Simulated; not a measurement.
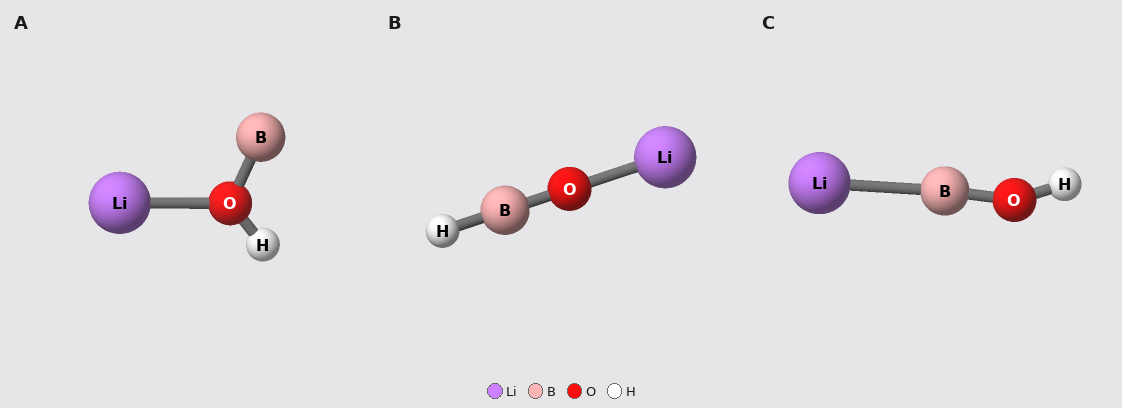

3 stationary structures of one formula. State: charge +1, singlet. Geometries: PBE0-D4/def2-TZVP. Electronic energies: RHF-CCSD(T) (frozen core)/def2-TZVPP, without zero-point energy. No frequency run is at hand to confirm each as a minimum.

Question: Rank them by energy, lowest first.

Answer: B is lowest (C∞v); C lies 1.968 eV above it, A lies 2.851 eV above it (Cs).

Cost: 3 timed runs behind this (CCSD(T)/def2-TZVPP; inputs of 4 atoms) took 0.65 to 0.9 s of wall time each, on 2 threads of AMD EPYC 9R45. The hosts were shared, and the program was a development build.
